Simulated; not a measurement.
## Run report: C2H4Cl2 (charge +1), geometry relaxation

System: C2H4Cl2, charge +1, multiplicity 2.
Method: HF/3-21G, UHF.

The geometry was optimised with HF/3-21G. Figures and captions count atoms from 1; the log counts them from 0 in places.

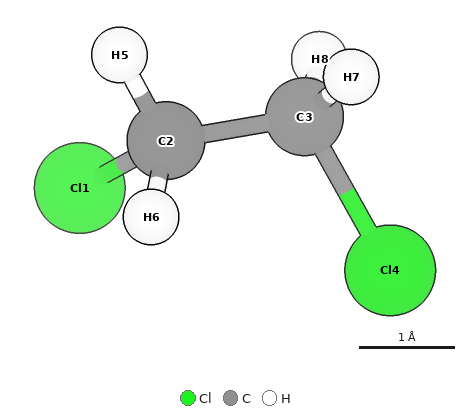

Figure 1. The structure as given in the input (ball-and-stick view, seen at a tilt; atoms are numbered from 1 in the order of the input). Bond lengths as drawn: C–C 1.51 Å, C–Cl 1.88 Å and C–H 1.07 to 1.08 Å.

Input:
```yaml
crystal:
  periodic: [false, false, false]
  atoms:
    - {symbol: Cl, position_ang: [-2.086680, 0.155137, -0.532541]}
    - {symbol: C, position_ang: [-0.431708, 0.588586, 0.249527]}
    - {symbol: C, position_ang: [0.649743, -0.336313, -0.244545]}
    - {symbol: Cl, position_ang: [0.445695, -2.053833, 0.495001]}
    - {symbol: H, position_ang: [-0.239767, 1.602757, -0.057289]}
    - {symbol: H, position_ang: [-0.584009, 0.522871, 1.310424]}
    - {symbol: H, position_ang: [1.619156, -0.006745, 0.088836]}
    - {symbol: H, position_ang: [0.627571, -0.472470, -1.309432]}
basis:
  gaussian:
    orbitals: 3-21G.json
magnetization:
  spin_polarized: true
  initial_magnetization: 1
total_charge: 1
relax: {}
hamiltonian:
  xc: hf
```

Run on 1 thread of Arm Neoverse V2, 112 GiB of memory available, shared host.

Run as:
```bash
dft run molecule.yaml --threads 1 --pin off --max-ram 3480MiB --events-out events.jsonl --progress --plain --runs-dir runs
```

What the program printed:
```
The last accepted step is kept in runs//last_step.txt (removed where the run ends without a failure and the disk answers)
Functional definition: HF
  name "HF"
  exchange = exact_x
  correlation = 0
684 factors; integrals over basis functions are off by at most 4.9e-4 eV
mean field evaluation 1: about -26987.4006 eV, gradient 1.1e1 eV
mean field evaluation 2: about -26987.3978 eV, gradient 1.1e1 eV
mean field evaluation 4: about -26988.4986 eV, gradient 1.5e0 eV
mean field evaluation 8: about -26988.5635 eV, gradient 2.6e-1 eV
mean field evaluation 16: about -26988.6012 eV, gradient 1.8e-2 eV
mean field evaluation 32: about -26989.2534 eV, gradient 2.1e-5 eV
mean field evaluation 64: about -26989.2090 eV, gradient 1.4e0 eV
mean field evaluation 96: about -26989.2416 eV, gradient 5.6e-2 eV
mean field evaluation 128: about -26988.2690 eV, gradient 4.4e-1 eV
mean field evaluation 160: about -26988.6050 eV, gradient 5.4e-2 eV
mean field -26989.25337908 eV, -991.8367677082 hartree, gradient 5.6e-6 eV, S^2 0.754710; 5 other end points of the search recorded, 0 dependent functions left out
the calculation of the forces begins
reference -26989.25337908 eV, -991.8367677082 hartree; 25, 24 occupied and 27, 28 virtual orbitals, 684 factors
WARN: the results are in doubt because the forces break the atoms' symmetry
relax step   1: F+E_penalty+E_count = -26989.25337908 eV  Δ(F+E_penalty+E_count) = +0.000e0 eV  max|allowed force component| = 2.544e0 eV/Å  Δτ_max = 0.0000 Å  (346 SCF iters, accepted)
these checks for a lower state are left out or cut short: starts, cluster_reference, orbital_swaps, neighbouring_geometries, increment
684 factors; integrals over basis functions are off by at most 4.9e-4 eV
mean field -26989.40855962 eV, -991.8424704879 hartree, gradient 1.6e-7 eV, S^2 0.755176; 0 other end points of the search recorded, 0 dependent functions left out
[... from here on the field's lines of each further geometry are left out, up to the last ...]
relax step   2: F+E_penalty+E_count = -26989.40855962 eV  Δ(F+E_penalty+E_count) = -1.552e-1 eV  max|allowed force component| = 1.511e0 eV/Å  Δτ_max = 0.0915 Å  (82 SCF iters, accepted)
relax step   3: F+E_penalty+E_count = -26989.59835704 eV  Δ(F+E_penalty+E_count) = -1.898e-1 eV  max|allowed force component| = 1.049e0 eV/Å  Δτ_max = 0.1949 Å  (107 SCF iters, accepted)
relax step   4: F+E_penalty+E_count = -26989.62695768 eV  Δ(F+E_penalty+E_count) = -2.860e-2 eV  max|allowed force component| = 9.649e-1 eV/Å  Δτ_max = 0.1343 Å  (74 SCF iters, accepted)
relax step   5: F+E_penalty+E_count = -26989.65258491 eV  Δ(F+E_penalty+E_count) = -2.563e-2 eV  max|allowed force component| = 4.767e-1 eV/Å  Δτ_max = 0.0608 Å  (67 SCF iters, accepted)
relax step   6: F+E_penalty+E_count = -26989.65980213 eV  Δ(F+E_penalty+E_count) = -7.217e-3 eV  max|allowed force component| = 2.561e-1 eV/Å  Δτ_max = 0.0104 Å  (74 SCF iters, accepted)
relax step   7: F+E_penalty+E_count = -26989.60511796 eV  Δ(F+E_penalty+E_count) = +5.468e-2 eV  max|allowed force component| = 1.291e0 eV/Å  Δτ_max = 0.0425 Å  (70 SCF iters, rejected (line search))
relax step   8: F+E_penalty+E_count = -26989.66293977 eV  Δ(F+E_penalty+E_count) = -3.138e-3 eV  max|allowed force component| = 9.650e-2 eV/Å  Δτ_max = 0.0168 Å  (73 SCF iters, accepted)
relax step   9: F+E_penalty+E_count = -26989.66285349 eV  Δ(F+E_penalty+E_count) = +8.628e-5 eV  max|allowed force component| = 5.430e-2 eV/Å  Δτ_max = 0.0115 Å  (74 SCF iters, rejected (line search))
relax step  10: F+E_penalty+E_count = -26989.66325523 eV  Δ(F+E_penalty+E_count) = -3.155e-4 eV  max|allowed force component| = 2.745e-2 eV/Å  Δτ_max = 0.0058 Å  (74 SCF iters, accepted)
relax step  11: F+E_penalty+E_count = -26989.66326859 eV  Δ(F+E_penalty+E_count) = -1.336e-5 eV  max|allowed force component| = 3.251e-2 eV/Å  Δτ_max = 0.0049 Å  (73 SCF iters, accepted)
the calculation of the forces begins
reference -26989.66330546 eV, -991.8518322247 hartree; 25, 24 occupied and 27, 28 virtual orbitals, 684 factors
relax step  12: F+E_penalty+E_count = -26989.66330546 eV  Δ(F+E_penalty+E_count) = -3.686e-5 eV  max|allowed force component| = 8.819e-3 eV/Å  Δτ_max = 0.0018 Å  (73 SCF iters, accepted)
684 factors; integrals over basis functions are off by at most 5.5e-4 eV
mean field evaluation 352: about -26982.3333 eV, gradient 2.2e1 eV
mean field evaluation 384: about -26988.2087 eV, gradient 6.7e0 eV
mean field evaluation 416: about -26988.5939 eV, gradient 1.7e-1 eV
mean field evaluation 448: about -26988.1509 eV, gradient 4.6e-1 eV
mean field evaluation 480: about -26985.9108 eV, gradient 1.5e1 eV
mean field evaluation 512: about -26988.6183 eV, gradient 4.2e-1 eV
mean field evaluation 544: about -26988.4388 eV, gradient 2.8e0 eV
```

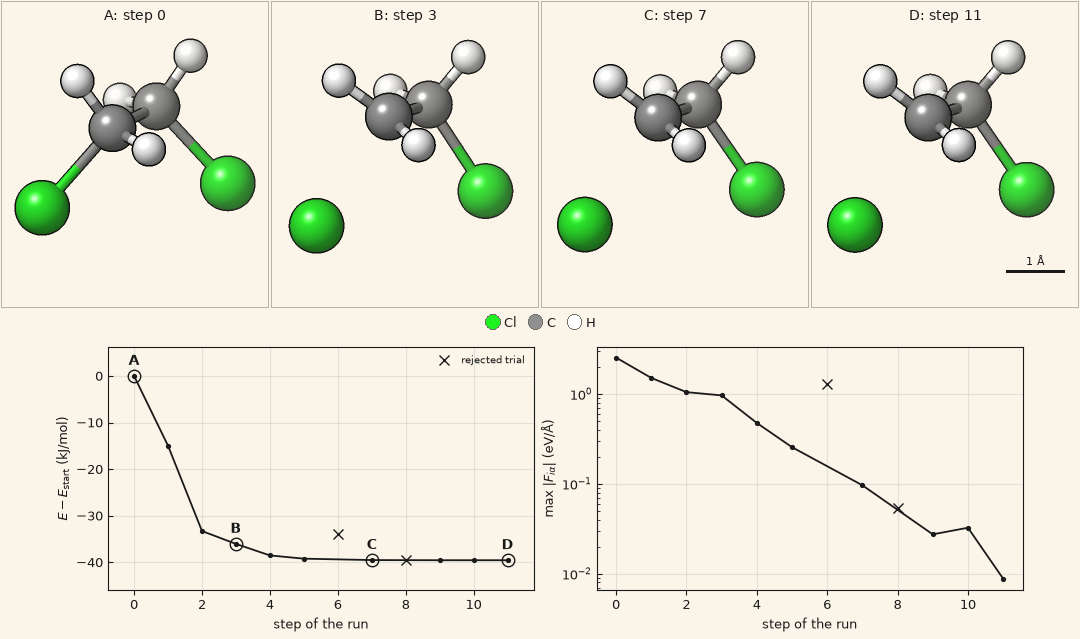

Figure 2. Frames of the relaxation (ball-and-stick view, seen at a tilt) above the curves, on which the letters mark them (the first geometry is step 0 here and step 1 in the log).

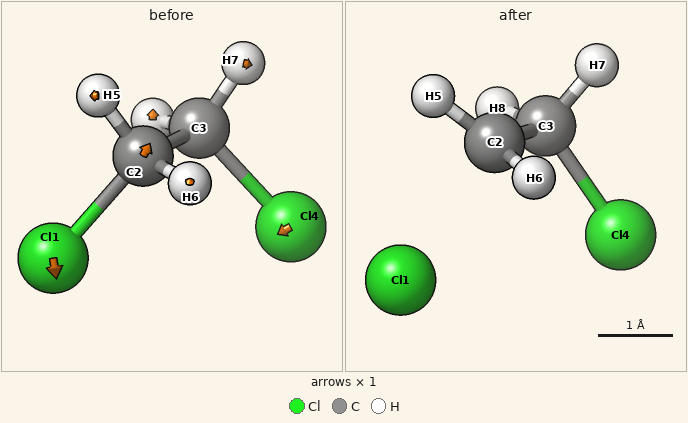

Figure 3. Before (left) and after (right) the relaxation, at one scale (ball-and-stick view, seen at a tilt). The orange arrows give the displacements, at true length. Cl1 moves most after the best rigid fit: 0.31 Å. Largest moves by element: Cl 0.31 Å, C 0.21 Å, H 0.16 Å. Among the contacts that change: Cl1–C2 1.881 → 2.305 Å, C2–C3 1.506 → 1.476 Å, C3–Cl4 1.881 → 1.854 Å, C3–H7 1.077 → 1.089 Å. Among the angles that change: C3–C2–H5 110.9° → 119.0°, C3–C2–H6 112.8° → 119.1°, H5–C2–H6 111.4° → 117.5°. Over 11 geometry steps the energy falls by 39.6 kJ/mol. The largest force component goes from 2.5 to 0.0088 eV/Å. The line search rejected the trial steps at points 6, 8 (counted from 0) and went back. (Atoms are counted from 1 in the order of the input.)

```
mean field -26989.66330546 eV, -991.8518322247 hartree, gradient 6.4e-6 eV, S^2 0.756706; 3 other end points of the search recorded, 0 dependent functions left out
the calculation of the forces begins
reference -26989.66330546 eV, -991.8518322247 hartree; 25, 24 occupied and 27, 28 virtual orbitals, 684 factors
Total energy: -26989.66330546 eV, -991.8518322247 hartree
Atom 0 at    -2.274590    -0.079497    -0.480586 Å, force     0.000695    -0.000460     0.000227 eV/Å
Atom 1 at    -0.242586     0.669779     0.307162 Å, force     0.000993     0.000940     0.003342 eV/Å
Atom 2 at     0.690665    -0.336720    -0.235477 Å, force    -0.002921    -0.002842    -0.008819 eV/Å
Atom 3 at     0.254995    -2.030600     0.378522 Å, force    -0.000931     0.000116     0.000043 eV/Å
Atom 4 at    -0.300662     1.635767    -0.165672 Å, force     0.000055     0.000587    -0.000584 eV/Å
Atom 5 at    -0.541209     0.602818     1.337746 Å, force     0.000997    -0.000731    -0.000976 eV/Å
Atom 6 at     1.674621    -0.101073     0.168325 Å, force     0.001631     0.003581     0.004599 eV/Å
Atom 7 at     0.738767    -0.360484    -1.310040 Å, force    -0.000519    -0.001192     0.002167 eV/Å
Dipole moment:     0.188601     1.299756    -0.013904 e Å
```

Trajectory as extended XYZ (Å, eV, eV/Å), 12 frames, from step=1 to step=12:
```
8
Properties=species:S:1:pos:R:3:forces:R:3 step=1 energy=-26989.25338
Cl   -2.0867    0.1551   -0.5325   -1.3170  -0.3765  -0.5378
C    -0.4317    0.5886    0.2495    2.5443   0.1575   1.0050
C     0.6497   -0.3363   -0.2445   -0.3075  -0.7931  -0.2007
Cl    0.4457   -2.0538    0.4950   -0.1897   0.3309  -0.1083
H    -0.2398    1.6028   -0.0573   -0.4487   0.3412  -0.2386
H    -0.5840    0.5229    1.3104   -0.4502   0.0078   0.1347
H     1.6192   -0.0067    0.0888   -0.0264   0.2702   0.0416
H     0.6276   -0.4725   -1.3094    0.1950   0.0620  -0.0958
8
Properties=species:S:1:pos:R:3:forces:R:3 step=2 energy=-26989.40856
Cl   -2.0802    0.0926   -0.4905   -1.3291  -0.4706  -0.5337
C    -0.3815    0.5979    0.2685    1.5108   0.6873   0.4495
C     0.6680   -0.3464   -0.2560   -0.2159  -0.2117   0.1996
Cl    0.3594   -2.0491    0.4648   -0.0107   0.2291  -0.1530
H    -0.2918    1.6211   -0.0940   -0.0764  -0.2133   0.0270
H    -0.5825    0.5508    1.3274    0.0381  -0.0598  -0.0783
H     1.6299   -0.0199    0.1075    0.0720  -0.0145   0.0458
H     0.6787   -0.4470   -1.3276    0.0111   0.0536   0.0431
8
Properties=species:S:1:pos:R:3:forces:R:3 step=3 energy=-26989.59836
Cl   -2.2486    0.0026   -0.5297    0.1092  -0.0298   0.1014
C    -0.3099    0.6266    0.2948    1.0493   0.7959   0.0162
C     0.6930   -0.3518   -0.2445   -0.7751   0.1903  -0.1404
Cl    0.3194   -2.0240    0.4302    0.0019  -0.3359   0.0882
H    -0.2834    1.6423   -0.1069   -0.2612  -0.5450  -0.0586
H    -0.5397    0.5783    1.3477   -0.3049  -0.2428  -0.1798
H     1.6619   -0.0501    0.1284    0.1344   0.0483   0.0851
H     0.7073   -0.4240   -1.3200    0.0463   0.1190   0.0879
8
Properties=species:S:1:pos:R:3:forces:R:3 step=4 energy=-26989.62696
Cl   -2.2643   -0.1195   -0.4762   -0.0200   0.0447   0.0018
C    -0.2255    0.6812    0.3171   -0.2886   0.5150  -0.3921
C     0.7037   -0.3520   -0.2405   -0.3856   0.6091   0.1023
Cl    0.2260   -2.0359    0.3690    0.1032   0.0594   0.0056
H    -0.3139    1.6752   -0.1617    0.2303  -0.9649   0.3480
H    -0.5511    0.6215    1.3498    0.2493  -0.0862  -0.2907
H     1.6817   -0.1019    0.1631    0.1267  -0.1904   0.0141
H     0.7434   -0.3686   -1.3207   -0.0153   0.0134   0.2109
8
Properties=species:S:1:pos:R:3:forces:R:3 step=5 energy=-26989.65258
Cl   -2.2592   -0.0605   -0.4898   -0.0003  -0.0186   0.0015
C    -0.2575    0.6629    0.3058    0.1958   0.2737  -0.0843
C     0.6976   -0.3486   -0.2381   -0.4137   0.3306  -0.0154
Cl    0.2720   -2.0366    0.3893    0.0045  -0.0325   0.0320
H    -0.3042    1.6527   -0.1493    0.0412  -0.4767   0.1011
H    -0.5515    0.6016    1.3425    0.0459  -0.0725  -0.1518
H     1.6756   -0.0882    0.1546    0.0909  -0.0385   0.0299
H     0.7273   -0.3834   -1.3150    0.0357   0.0345   0.0871
8
Properties=species:S:1:pos:R:3:forces:R:3 step=6 energy=-26989.65980
Cl   -2.2606   -0.0656   -0.4934   -0.0059  -0.0088   0.0076
C    -0.2532    0.6672    0.3071    0.1755  -0.0071  -0.0009
C     0.6934   -0.3436   -0.2357   -0.2561   0.2244  -0.0164
Cl    0.2707   -2.0333    0.3885   -0.0232  -0.0392   0.0316
H    -0.3005    1.6447   -0.1524    0.0093  -0.1605   0.0064
H    -0.5479    0.6000    1.3406    0.0003  -0.0261  -0.0617
H     1.6759   -0.0944    0.1566    0.0472   0.0022   0.0092
H     0.7222   -0.3751   -1.3113    0.0530   0.0152   0.0241
8
Properties=species:S:1:pos:R:3:forces:R:3 step=7 energy=-26989.60512 accepted=F
Cl   -2.2537   -0.0515   -0.4995   -0.0011  -0.0349   0.0087
C    -0.2574    0.6733    0.3095    0.1288   0.0650  -0.1885
C     0.6993   -0.3061   -0.2505   -0.4903  -1.2907   0.6754
Cl    0.2785   -2.0721    0.4041    0.1436   1.0439  -0.3231
H    -0.3063    1.6508   -0.1478   -0.0490  -0.0823   0.0580
H    -0.5511    0.5931    1.3399    0.0235  -0.0170   0.0188
H     1.6785   -0.0959    0.1608    0.1510   0.1154  -0.0456
H     0.7120   -0.3917   -1.3165    0.0934   0.2006  -0.2038
8
Properties=species:S:1:pos:R:3:forces:R:3 step=8 energy=-26989.66294
Cl   -2.2700   -0.0766   -0.4849   -0.0032  -0.0031  -0.0037
C    -0.2440    0.6704    0.3074    0.0458  -0.0811   0.0253
C     0.6928   -0.3370   -0.2354   -0.0965   0.0362   0.0107
Cl    0.2580   -2.0295    0.3830   -0.0029  -0.0048   0.0022
H    -0.2997    1.6374   -0.1618   -0.0026   0.0283  -0.0182
H    -0.5450    0.5991    1.3370    0.0078   0.0139   0.0009
H     1.6773   -0.1006    0.1646    0.0112   0.0123  -0.0058
H     0.7304   -0.3632   -1.3099    0.0403  -0.0018  -0.0114
8
Properties=species:S:1:pos:R:3:forces:R:3 step=9 energy=-26989.66285 accepted=F
Cl   -2.2750   -0.0851   -0.4909    0.0182   0.0200   0.0300
C    -0.2415    0.6721    0.3108    0.0543  -0.0504  -0.0363
C     0.6893   -0.3370   -0.2354   -0.0298   0.0328   0.0281
Cl    0.2545   -2.0298    0.3809   -0.0010  -0.0011   0.0020
H    -0.2989    1.6379   -0.1622   -0.0154   0.0028  -0.0060
H    -0.5368    0.6046    1.3424   -0.0358  -0.0099  -0.0110
H     1.6747   -0.1013    0.1640    0.0129   0.0026   0.0131
H     0.7336   -0.3614   -1.3095   -0.0034   0.0032  -0.0199
8
Properties=species:S:1:pos:R:3:forces:R:3 step=10 energy=-26989.66325
Cl   -2.2713   -0.0797   -0.4836   -0.0059  -0.0002   0.0017
C    -0.2428    0.6700    0.3080    0.0005   0.0042   0.0059
C     0.6903   -0.3362   -0.2352    0.0118  -0.0136  -0.0274
Cl    0.2547   -2.0295    0.3810    0.0011  -0.0017  -0.0005
H    -0.3008    1.6365   -0.1635    0.0024   0.0012  -0.0015
H    -0.5420    0.6016    1.3384    0.0020   0.0012  -0.0028
H     1.6760   -0.1012    0.1651   -0.0101   0.0066   0.0086
H     0.7359   -0.3616   -1.3102   -0.0019   0.0025   0.0160
8
Properties=species:S:1:pos:R:3:forces:R:3 step=11 energy=-26989.66327
Cl   -2.2747   -0.0797   -0.4801    0.0008   0.0004  -0.0007
C    -0.2429    0.6702    0.3068    0.0024  -0.0063   0.0220
C     0.6902   -0.3368   -0.2350    0.0019  -0.0079  -0.0325
Cl    0.2563   -2.0316    0.3778   -0.0092   0.0060   0.0010
H    -0.3004    1.6362   -0.1660   -0.0011  -0.0006  -0.0045
H    -0.5416    0.6039    1.3376    0.0011  -0.0013  -0.0049
H     1.6743   -0.1024    0.1686    0.0054   0.0143   0.0089
H     0.7387   -0.3599   -1.3098   -0.0014  -0.0045   0.0107
8
Properties=species:S:1:pos:R:3:forces:R:3 step=12 energy=-26989.66330
Cl   -2.2746   -0.0795   -0.4806    0.0007  -0.0005   0.0002
C    -0.2426    0.6698    0.3072    0.0010   0.0009   0.0033
C     0.6907   -0.3367   -0.2355   -0.0029  -0.0028  -0.0088
Cl    0.2550   -2.0306    0.3785   -0.0009   0.0001   0.0000
H    -0.3007    1.6358   -0.1657    0.0001   0.0006  -0.0006
H    -0.5412    0.6028    1.3377    0.0010  -0.0007  -0.0010
H     1.6746   -0.1011    0.1683    0.0016   0.0036   0.0046
H     0.7388   -0.3605   -1.3100   -0.0005  -0.0012   0.0022
```

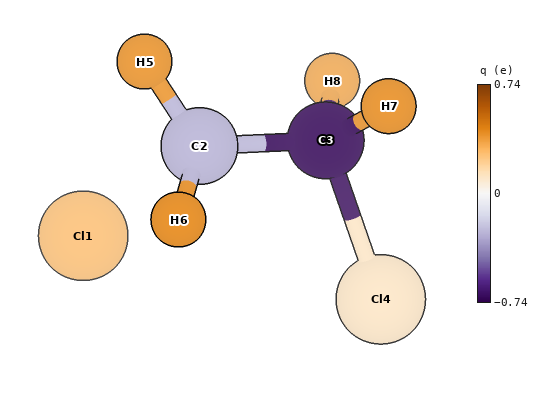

Figure 4. Mulliken charges, as the colour of each atom (ball-and-stick view, seen at a tilt; atoms are numbered from 1 in the order of the input). By element: Cl +0.12 to +0.30, C −0.70 to −0.25 and H +0.37 to +0.39 e.

Key numbers:

```tsv
quantity	value
outcome	converged
total energy	−991.851832 hartree
basis functions	52
largest force	0.010 eV/Å
⟨S²⟩	0.757
SCF solution under orbital rotations	stable
wall time	20 s
peak memory	0.14 GiB
```
